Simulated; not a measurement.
**Molecular dynamics of SiNH$_{6}$BrO (part 3 of 5)**

SiNH$_{6}$BrO; RKS BHLYP-D4/def2-SVP. It belongs to a series of runs on one base structure; here: dynamics from the highest image of the converged band.

Geometry of the input (Å):
```
Si -0.2411  -0.1465  -0.8042
Br 2.2062  -0.4385  -0.4740
H  -1.4977  0.6673  -0.8548
H  0.0837  -0.1291  -2.2483
O  -0.7303  -1.5911  -0.1745
H  0.6543  0.3213  1.5442
N  0.0196  0.8503  0.9544
H  -0.0551  -2.2670  -0.1766
H  -0.8774  0.9684  1.4152
H  0.4379  1.7648  0.8185
```

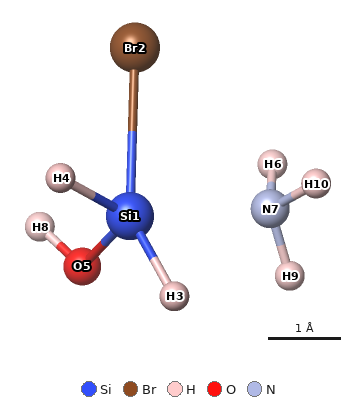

**Figure 1.** The geometry at step 44 of the log (ball-and-stick view, seen at a tilt; atoms are numbered from 1 in the order of the input).

Trajectory as extended XYZ, continued
```
10
Properties=species:S:1:pos:R:3:forces:R:3 step=8 time_fs=4.0 energy=-81544.86495 temperature=70.3
Si   -0.2395   -0.1541   -0.8101   -0.1574   0.3395   0.2772
Br    2.2087   -0.4383   -0.4741   -0.1598   0.0313  -0.0825
H    -1.4948    0.6541   -0.8659   -0.0703   0.0999   0.1238
H     0.0214   -0.1060   -2.2501    0.3213  -0.1216  -0.3039
O    -0.7353   -1.5821   -0.1730   -0.0539  -0.3156   0.0582
H     0.6769    0.3491    1.5437    0.0296  -0.0554   0.0108
N     0.0130    0.8499    0.9629    0.4873   0.8817  -0.0631
H    -0.0859   -2.2816   -0.1918    0.0258  -0.0078   0.0127
H    -0.8544    0.9806    1.4693   -0.2231  -0.1553  -0.0472
H     0.4107    1.7923    0.8237   -0.1994  -0.6967   0.0140
10
Properties=species:S:1:pos:R:3:forces:R:3 step=11 time_fs=5.5 energy=-81544.85199 temperature=57.8
Si   -0.2391   -0.1566   -0.8120   -0.1794   0.4654   0.1465
Br    2.2095   -0.4383   -0.4741   -0.2086   0.0433  -0.1022
H    -1.4962    0.6524   -0.8660   -0.0366   0.0950   0.1371
H     0.0086   -0.1012   -2.2616    0.3450  -0.1536  -0.1675
O    -0.7375   -1.5791   -0.1724    0.1902  -0.7155   0.0713
H     0.6884    0.3565    1.5455   -0.1444   0.0360  -0.1271
N     0.0124    0.8527    0.9654   -0.4039  -0.4895   0.6314
H    -0.0923   -2.2920   -0.1971   -0.2344   0.2993   0.0224
H    -0.8602    0.9812    1.4920    0.2960  -0.2677  -0.3917
H     0.3888    1.7682    0.8280    0.3761   0.6873  -0.2202
10
Properties=species:S:1:pos:R:3:forces:R:3 step=14 time_fs=7.0 energy=-81544.82589 temperature=33.2
Si   -0.2388   -0.1587   -0.8137   -0.1878   0.5730  -0.0420
Br    2.2103   -0.4382   -0.4742   -0.2520   0.0535  -0.1156
H    -1.4983    0.6528   -0.8633    0.0234   0.0701   0.1259
H     0.0031   -0.0997   -2.2766    0.3205  -0.1756   0.0524
O    -0.7395   -1.5769   -0.1716    0.1486  -0.7521   0.0779
H     0.6969    0.3644    1.5448   -0.1930   0.0512  -0.1579
N     0.0112    0.8548    0.9688   -0.7523  -1.2732   0.8768
H    -0.1032   -2.2965   -0.2019   -0.1993   0.2734   0.0260
H    -0.8602    0.9763    1.5066    0.4309  -0.2827  -0.4997
H     0.3746    1.7579    0.8277    0.6610   1.4624  -0.3437
10
Properties=species:S:1:pos:R:3:forces:R:3 step=16 time_fs=8.0 energy=-81544.84108 temperature=47.4
Si   -0.2386   -0.1598   -0.8149   -0.1859   0.6235  -0.1508
Br    2.2108   -0.4381   -0.4743   -0.2766   0.0589  -0.1212
H    -1.4995    0.6539   -0.8599    0.0666   0.0492   0.1054
H     0.0033   -0.1008   -2.2862    0.2867  -0.1827   0.1982
O    -0.7407   -1.5761   -0.1711   -0.0337  -0.5656   0.0809
H     0.7004    0.3703    1.5425   -0.1223   0.0053  -0.0960
N     0.0098    0.8552    0.9718   -0.4047  -0.8321   0.6033
H    -0.1130   -2.2962   -0.2048   -0.0155   0.0644   0.0213
H    -0.8552    0.9697    1.5106    0.2345  -0.2305  -0.3865
H     0.3726    1.7674    0.8236    0.4510   1.0096  -0.2544
10
Properties=species:S:1:pos:R:3:forces:R:3 step=19 time_fs=9.5 energy=-81544.85102 temperature=56.7
Si   -0.2386   -0.1612   -0.8168   -0.1667   0.6535  -0.2358
Br    2.2115   -0.4380   -0.4745   -0.3029   0.0653  -0.1241
H    -1.5001    0.6564   -0.8531    0.1179   0.0225   0.0589
H     0.0087   -0.1057   -2.2968    0.2237  -0.1799   0.3562
O    -0.7426   -1.5754   -0.1701   -0.3231  -0.2237   0.0815
H     0.7038    0.3791    1.5376    0.0647  -0.0994   0.0578
N     0.0073    0.8549    0.9770    0.5696   0.5172  -0.2016
H    -0.1272   -2.2953   -0.2088    0.2796  -0.2815   0.0082
H    -0.8448    0.9558    1.5103   -0.3202  -0.0979  -0.0367
H     0.3763    1.7966    0.8135   -0.1425  -0.3762   0.0356
10
Properties=species:S:1:pos:R:3:forces:R:3 step=22 time_fs=11.0 energy=-81544.82804 temperature=35.2
Si   -0.2386   -0.1620   -0.8188   -0.1235   0.6185  -0.1985
Br    2.2121   -0.4379   -0.4746   -0.3119   0.0704  -0.1197
H    -1.4981    0.6595   -0.8450    0.1368   0.0119  -0.0002
H     0.0189   -0.1144   -2.2999    0.1598  -0.1608   0.4002
O    -0.7449   -1.5751   -0.1691   -0.3262  -0.1934   0.0648
H     0.7085    0.3857    1.5339    0.1709  -0.1478   0.1518
N     0.0057    0.8554    0.9819    1.1994   1.2980  -0.7743
H    -0.1359   -2.3000   -0.2127    0.2860  -0.2810   0.0062
H    -0.8409    0.9399    1.5090   -0.6720   0.0107   0.2079
H     0.3774    1.8187    0.8041   -0.5193  -1.2264   0.2619
10
Properties=species:S:1:pos:R:3:forces:R:3 step=25 time_fs=12.5 energy=-81544.84684 temperature=53.0
Si   -0.2388   -0.1624   -0.8210   -0.0595   0.5172  -0.0364
Br    2.2127   -0.4378   -0.4749   -0.3030   0.0743  -0.1085
H    -1.4933    0.6628   -0.8370    0.1173   0.0224  -0.0638
H     0.0325   -0.1266   -2.2946    0.1053  -0.1293   0.3172
O    -0.7476   -1.5750   -0.1680   -0.0480  -0.4865   0.0260
H     0.7165    0.3894    1.5332    0.0745  -0.0806   0.1039
N     0.0058    0.8577    0.9857    0.9477   0.9616  -0.6125
H    -0.1389   -2.3100   -0.2163    0.0088   0.0764   0.0222
H    -0.8504    0.9240    1.5116   -0.3720   0.0397   0.0690
H     0.3680    1.8161    0.8000   -0.4713  -0.9952   0.2829
10
Properties=species:S:1:pos:R:3:forces:R:3 step=27 time_fs=13.5 energy=-81544.86544 temperature=70.6
Si   -0.2389   -0.1624   -0.8225   -0.0107   0.4189   0.1289
Br    2.2130   -0.4377   -0.4750   -0.2901   0.0763  -0.0978
H    -1.4886    0.6652   -0.8323    0.0868   0.0394  -0.1047
H     0.0429   -0.1363   -2.2871    0.0762  -0.1049   0.2004
O    -0.7495   -1.5754   -0.1672    0.1244  -0.6492  -0.0041
H     0.7228    0.3908    1.5341   -0.0623   0.0034   0.0220
N     0.0067    0.8601    0.9877    0.3934   0.1391  -0.1932
H    -0.1404   -2.3164   -0.2185   -0.1605   0.3002   0.0338
H    -0.8617    0.9138    1.5144    0.0606   0.0374  -0.1555
H     0.3560    1.8022    0.8006   -0.2178  -0.2606   0.1701
10
Properties=species:S:1:pos:R:3:forces:R:3 step=30 time_fs=15.0 energy=-81544.85017 temperature=56.3
Si   -0.2392   -0.1622   -0.8246    0.0645   0.2442   0.4213
Br    2.2134   -0.4375   -0.4753   -0.2670   0.0784  -0.0783
H    -1.4802    0.6697   -0.8272    0.0284   0.0716  -0.1582
H     0.0598   -0.1526   -2.2728    0.0405  -0.0687  -0.0275
O    -0.7522   -1.5765   -0.1660    0.1585  -0.5769  -0.0398
H     0.7309    0.3932    1.5355   -0.2219   0.1046  -0.0710
N     0.0085    0.8637    0.9905   -0.4625  -1.3954   0.4000
H    -0.1456   -2.3204   -0.2212   -0.1819   0.3428   0.0357
H    -0.8763    0.8993    1.5152    0.5650   0.0422  -0.3948
H     0.3352    1.7797    0.8039    0.2764   1.1572  -0.0874
10
Properties=species:S:1:pos:R:3:forces:R:3 step=33 time_fs=16.5 energy=-81544.84374 temperature=50.3
Si   -0.2393   -0.1618   -0.8264    0.1405   0.0651   0.6900
Br    2.2137   -0.4373   -0.4756   -0.2440   0.0793  -0.0566
H    -1.4711    0.6757   -0.8255   -0.0252   0.0994  -0.1977
H     0.0776   -0.1705   -2.2591    0.0042  -0.0371  -0.2436
O    -0.7547   -1.5785   -0.1649   -0.0758  -0.1335  -0.0572
H     0.7345    0.3977    1.5357   -0.1921   0.1052  -0.0362
N     0.0096    0.8652    0.9938   -0.5937  -1.7119   0.3351
H    -0.1542   -2.3176   -0.2232    0.0718   0.0302   0.0145
H    -0.8797    0.8857    1.5080    0.5339   0.0575  -0.3157
H     0.3197    1.7803    0.8058    0.3803   1.4457  -0.1327
10
Properties=species:S:1:pos:R:3:forces:R:3 step=36 time_fs=18.0 energy=-81544.86516 temperature=70.3
Si   -0.2394   -0.1613   -0.8277    0.2246  -0.0900   0.8378
Br    2.2139   -0.4371   -0.4758   -0.2227   0.0796  -0.0345
H    -1.4626    0.6838   -0.8281   -0.0536   0.1092  -0.2194
H     0.0955   -0.1892   -2.2504   -0.0488  -0.0102  -0.3566
O    -0.7573   -1.5806   -0.1639   -0.3106   0.3116  -0.0685
H     0.7343    0.4043    1.5353    0.0079   0.0162   0.1107
N     0.0099    0.8643    0.9976    0.0952  -0.3722  -0.4432
H    -0.1613   -2.3142   -0.2248    0.3224  -0.2834  -0.0094
H    -0.8725    0.8733    1.4946   -0.0150   0.0654   0.0499
H     0.3116    1.8093    0.8053    0.0006   0.1739   0.1330
10
Properties=species:S:1:pos:R:3:forces:R:3 step=38 time_fs=19.0 energy=-81544.85371 temperature=59.6
Si   -0.2393   -0.1610   -0.8282    0.2879  -0.1717   0.8376
Br    2.2141   -0.4369   -0.4760   -0.2097   0.0797  -0.0201
H    -1.4575    0.6905   -0.8324   -0.0525   0.1014  -0.2223
H     0.1069   -0.2018   -2.2488   -0.0982   0.0066  -0.3476
O    -0.7592   -1.5818   -0.1633   -0.3030   0.3884  -0.0844
H     0.7340    0.4090    1.5361    0.1407  -0.0422   0.2030
N     0.0101    0.8632    0.9998    0.5907   0.5964  -0.9773
H    -0.1625   -2.3149   -0.2260    0.3192  -0.2778  -0.0108
H    -0.8670    0.8658    1.4857   -0.4304   0.0605   0.3100
H     0.3067    1.8326    0.8062   -0.2445  -0.7413   0.3118
10
Properties=species:S:1:pos:R:3:forces:R:3 step=41 time_fs=20.5 energy=-81544.83674 temperature=43.6
Si   -0.2390   -0.1607   -0.8284    0.3878  -0.2601   0.6987
Br    2.2142   -0.4367   -0.4764   -0.1930   0.0801  -0.0007
H    -1.4507    0.7023   -0.8428   -0.0216   0.0684  -0.2083
H     0.1220   -0.2205   -2.2522   -0.1882   0.0317  -0.2196
O    -0.7624   -1.5832   -0.1625   -0.0461   0.1752  -0.1217
H     0.7361    0.4153    1.5410    0.1771  -0.0466   0.2196
N     0.0112    0.8625    1.0019    0.7642   1.2028  -1.2078
H    -0.1592   -2.3201   -0.2279    0.0604   0.0478   0.0118
H    -0.8669    0.8556    1.4781   -0.5874   0.0363   0.4306
H     0.2949    1.8531    0.8133   -0.3531  -1.3356   0.3974
10
Properties=species:S:1:pos:R:3:forces:R:3 step=44 time_fs=22.0 energy=-81544.86015 temperature=65.6
Si   -0.2384   -0.1606   -0.8280    0.4767  -0.3138   0.4620
Br    2.2143   -0.4364   -0.4767   -0.1831   0.0811   0.0140
H    -1.4444    0.7156   -0.8577    0.0327   0.0180  -0.1714
H     0.1331   -0.2385   -2.2603   -0.2763   0.0543  -0.0211
O    -0.7657   -1.5844   -0.1618    0.2090  -0.0415  -0.1501
H     0.7416    0.4207    1.5504   -0.0041   0.0502   0.0712
N     0.0134    0.8634    1.0021    0.1401   0.5672  -0.6500
H    -0.1546   -2.3244   -0.2295   -0.1986   0.3633   0.0361
H    -0.8783    0.8462    1.4792   -0.0548   0.0061   0.1694
H     0.2759    1.8467    0.8286   -0.1417  -0.7849   0.2399
10
Properties=species:S:1:pos:R:3:forces:R:3 step=47 time_fs=23.5 energy=-81544.85994 temperature=65.4
Si   -0.2375   -0.1608   -0.8274    0.5391  -0.3410   0.2180
Br    2.2144   -0.4361   -0.4770   -0.1845   0.0833   0.0219
H    -1.4374    0.7292   -0.8762    0.0895  -0.0347  -0.1124
H     0.1383   -0.2554   -2.2689   -0.3344   0.0684   0.1587
O    -0.7687   -1.5856   -0.1613    0.1943   0.0831  -0.1450
H     0.7470    0.4273    1.5612   -0.2131   0.1404  -0.1132
N     0.0158    0.8652    1.0014   -0.7149  -0.9078   0.1456
H    -0.1538   -2.3214   -0.2304   -0.1816   0.3223   0.0344
H    -0.8908    0.8369    1.4839    0.5555  -0.0164  -0.1480
H     0.2542    1.8248    0.8488    0.2502   0.6025  -0.0601
10
Properties=species:S:1:pos:R:3:forces:R:3 step=49 time_fs=24.5 energy=-81544.84250 temperature=49.1
Si   -0.2366   -0.1610   -0.8268    0.5644  -0.3483   0.0859
Br    2.2144   -0.4359   -0.4772   -0.1917   0.0854   0.0226
H    -1.4317    0.7379   -0.8899    0.1177  -0.0627  -0.0627
H     0.1378   -0.2659   -2.2730   -0.3460   0.0703   0.2343
O    -0.7706   -1.5864   -0.1611    0.0334   0.3479  -0.1219
H     0.7483    0.4332    1.5674   -0.2575   0.1405  -0.1747
N     0.0169    0.8657    1.0010   -1.0449  -1.6570   0.4461
H    -0.1555   -2.3154   -0.2306   -0.0162   0.1014   0.0184
H    -0.8934    0.8306    1.4857    0.7028  -0.0300  -0.2341
H     0.2421    1.8153    0.8619    0.4380   1.3524  -0.2140
10
Properties=species:S:1:pos:R:3:forces:R:3 step=52 time_fs=26.0 energy=-81544.85542 temperature=61.3
Si   -0.2350   -0.1616   -0.8259    0.5825  -0.3479  -0.0381
Br    2.2143   -0.4356   -0.4775   -0.2082   0.0891   0.0167
H    -1.4210    0.7499   -0.9115    0.1327  -0.0830   0.0214
H     0.1309   -0.2803   -2.2748   -0.3161   0.0598   0.2559
O    -0.7734   -1.5870   -0.1609   -0.2300   0.7434  -0.0764
H     0.7460    0.4443    1.5735   -0.1238   0.0329  -0.1251
N     0.0172    0.8645    1.0009   -0.8549  -1.2431   0.2770
H    -0.1577   -2.3056   -0.2306    0.2523  -0.2526  -0.0069
H    -0.8852    0.8205    1.4844    0.4041  -0.0538  -0.1046
H     0.2318    1.8248    0.8779    0.3614   1.0552  -0.2199
10
Properties=species:S:1:pos:R:3:forces:R:3 step=55 time_fs=27.5 energy=-81544.87059 temperature=75.6
Si   -0.2329   -0.1624   -0.8251    0.5837  -0.3375  -0.0674
Br    2.2142   -0.4352   -0.4778   -0.2265   0.0934   0.0034
H    -1.4075    0.7601   -0.9327    0.1098  -0.0715   0.1074
H     0.1174   -0.2935   -2.2714   -0.2337   0.0332   0.1666
O    -0.7764   -1.5867   -0.1608   -0.2167   0.7616  -0.0461
H     0.7413    0.4561    1.5772    0.1363  -0.1273   0.0145
N     0.0162    0.8614    1.0011   -0.1300   0.3538  -0.3121
H    -0.1549   -2.3005   -0.2308    0.2350  -0.2615  -0.0019
H    -0.8690    0.8092    1.4813   -0.2859  -0.0735   0.2210
H     0.2287    1.8551    0.8893    0.0279  -0.3707  -0.0854
10
Properties=species:S:1:pos:R:3:forces:R:3 step=58 time_fs=29.0 energy=-81544.84778 temperature=54.2
Si   -0.2303   -0.1635   -0.8243    0.5729  -0.3173  -0.0236
Br    2.2141   -0.4348   -0.4780   -0.2440   0.0985  -0.0152
H    -1.3917    0.7688   -0.9515    0.0561  -0.0324   0.1839
H     0.0988   -0.3060   -2.2644   -0.1162  -0.0060  -0.0018
O    -0.7798   -1.5854   -0.1608    0.0763   0.4172  -0.0305
H     0.7392    0.4653    1.5810    0.2719  -0.2096   0.0624
N     0.0150    0.8588    1.0010    0.3621   1.3577  -0.5893
H    -0.1476   -2.3005   -0.2309   -0.0707   0.0646   0.0321
H    -0.8585    0.7964    1.4827   -0.7052  -0.0660   0.4021
H     0.2265    1.8784    0.8987   -0.2032  -1.3067  -0.0201
10
Properties=species:S:1:pos:R:3:forces:R:3 step=60 time_fs=30.0 energy=-81544.84856 temperature=54.9
Si   -0.2284   -0.1644   -0.8237    0.5605  -0.2972   0.0213
Br    2.2140   -0.4345   -0.4782   -0.2558   0.1024  -0.0297
H    -1.3805    0.7742   -0.9620    0.0121   0.0020   0.2247
H     0.0849   -0.3144   -2.2596   -0.0324  -0.0353  -0.1265
O    -0.7820   -1.5842   -0.1608    0.2577   0.1971  -0.0128
H     0.7410    0.4690    1.5842    0.2142  -0.1896  -0.0096
N     0.0145    0.8582    1.0004    0.2978   1.3113  -0.3739
H    -0.1431   -2.3002   -0.2306   -0.2616   0.2606   0.0524
H    -0.8593    0.7871    1.4881   -0.5596  -0.0328   0.2960
H     0.2229    1.8795    0.9047   -0.2328  -1.3185  -0.0419
10
Properties=species:S:1:pos:R:3:forces:R:3 step=63 time_fs=31.5 energy=-81544.86975 temperature=74.8
Si   -0.2251   -0.1659   -0.8229    0.5365  -0.2548   0.0570
Br    2.2137   -0.4341   -0.4785   -0.2769   0.1090  -0.0529
H    -1.3635    0.7824   -0.9736   -0.0476   0.0502   0.2653
H     0.0637   -0.3276   -2.2549    0.0779  -0.0742  -0.2697
O    -0.7850   -1.5822   -0.1609    0.2952   0.1367   0.0411
H     0.7468    0.4714    1.5884   -0.0153  -0.0927  -0.2062
N     0.0139    0.8588    0.9991   -0.2446   0.2157   0.3524
H    -0.1412   -2.2951   -0.2292   -0.3094   0.2722   0.0580
H    -0.8692    0.7727    1.5007    0.0783   0.0520  -0.0912
H     0.2136    1.8595    0.9127   -0.0940  -0.4141  -0.1540
10
Properties=species:S:1:pos:R:3:forces:R:3 step=66 time_fs=33.0 energy=-81544.85491 temperature=60.9
Si   -0.2214   -0.1676   -0.8221    0.5083  -0.1963  -0.0054
Br    2.2133   -0.4337   -0.4789   -0.3034   0.1167  -0.0759
H    -1.3475    0.7916   -0.9795   -0.0801   0.0765   0.2776
H     0.0441   -0.3424   -2.2559    0.1495  -0.0940  -0.2977
O    -0.7876   -1.5800   -0.1608    0.0455   0.3975   0.1235
H     0.7525    0.4717    1.5883   -0.1904  -0.0161  -0.3350
N     0.0130    0.8596    0.9984   -0.7846  -1.3849   0.9643
H    -0.1454   -2.2847   -0.2267   -0.0653  -0.0507   0.0355
H    -0.8776    0.7594    1.5116    0.5706   0.1285  -0.3939
H     0.2025    1.8314    0.9173    0.1501   1.0227  -0.2930
10
Properties=species:S:1:pos:R:3:forces:R:3 step=68 time_fs=34.0 energy=-81544.84540 temperature=52.1
Si   -0.2187   -0.1688   -0.8215    0.4867  -0.1496  -0.1125
Br    2.2131   -0.4333   -0.4791   -0.3225   0.1224  -0.0903
H    -1.3377    0.7987   -0.9801   -0.0809   0.0753   0.2686
H     0.0327   -0.3534   -2.2600    0.1724  -0.0911  -0.2404
O    -0.7893   -1.5782   -0.1607   -0.1518   0.5942   0.1805
H     0.7543    0.4716    1.5844   -0.1835  -0.0128  -0.3130
N     0.0118    0.8591    0.9987   -0.8600  -1.8760   1.0348
H    -0.1494   -2.2779   -0.2245    0.1269  -0.2956   0.0181
H    -0.8771    0.7519    1.5145    0.5893   0.1458  -0.4152
H     0.1965    1.8228    0.9171    0.2233   1.4875  -0.3305
10
Properties=species:S:1:pos:R:3:forces:R:3 step=71 time_fs=35.5 energy=-81544.87672 temperature=81.6
Si   -0.2143   -0.1707   -0.8207    0.4464  -0.0725  -0.3393
Br    2.2126   -0.4328   -0.4794   -0.3477   0.1312  -0.1093
H    -1.3244    0.8105   -0.9763   -0.0535   0.0457   0.2288
H     0.0187   -0.3714   -2.2702    0.1773  -0.0617  -0.0703
O    -0.7920   -1.5749   -0.1604   -0.2203   0.6072   0.2446
H     0.7540    0.4712    1.5733    0.0130  -0.0740  -0.1240
N     0.0090    0.8561    1.0003   -0.3937  -0.9901   0.5414
H    -0.1529   -2.2732   -0.2210    0.1797  -0.3892   0.0123
H    -0.8667    0.7433    1.5120    0.1259   0.1056  -0.1514
H     0.1912    1.8348    0.9110    0.0729   0.6980  -0.2326
10
Properties=species:S:1:pos:R:3:forces:R:3 step=74 time_fs=37.0 energy=-81544.88106 temperature=85.9
Si   -0.2097   -0.1727   -0.8202    0.3931   0.0062  -0.5728
Br    2.2120   -0.4323   -0.4798   -0.3642   0.1401  -0.1244
H    -1.3123    0.8233   -0.9677   -0.0061  -0.0072   0.1597
H     0.0085   -0.3908   -2.2818    0.1624  -0.0115   0.1304
O    -0.7950   -1.5707   -0.1597    0.0287   0.2352   0.2810
H     0.7541    0.4691    1.5597    0.2505  -0.1348   0.1089
N     0.0055    0.8517    1.0028    0.3597   0.5697  -0.2388
H    -0.1532   -2.2762   -0.2171   -0.0948  -0.1001   0.0307
H    -0.8541    0.7369    1.5065   -0.5639   0.0237   0.2639
H     0.1873    1.8609    0.9001   -0.1653  -0.7213  -0.0386
10
Properties=species:S:1:pos:R:3:forces:R:3 step=77 time_fs=38.5 energy=-81544.86375 temperature=69.7
Si   -0.2047   -0.1747   -0.8202    0.3283   0.0762  -0.7326
Br    2.2113   -0.4317   -0.4802   -0.3692   0.1485  -0.1354
H    -1.3003    0.8359   -0.9556    0.0399  -0.0643   0.0680
H     0.0018   -0.4103   -2.2908    0.1430   0.0434   0.2838
O    -0.7980   -1.5663   -0.1586    0.2744  -0.1432   0.3138
H     0.7592    0.4643    1.5481    0.2602  -0.0888   0.1949
N     0.0026    0.8480    1.0050    0.6701   1.1930  -0.5311
H    -0.1554   -2.2814   -0.2126   -0.3676   0.2038   0.0438
H    -0.8527    0.7310    1.5062   -0.7344  -0.0105   0.3986
H     0.1801    1.8728    0.8882   -0.2448  -1.3580   0.0963
```

Run time: the BHLYP-D4/def2-SVP dynamics run behind this (10 atoms in its input) took 11 min (wall time) on 2 threads of Arm Neoverse V1, with a peak memory of 0.25 GiB. Command: `dft run input.yaml --threads 2 --pin off --max-ram 3072MiB --backend cpu --events-out ev --progress --plain --runs-dir out`. The host was shared, so the time is rough. The program was a development build.
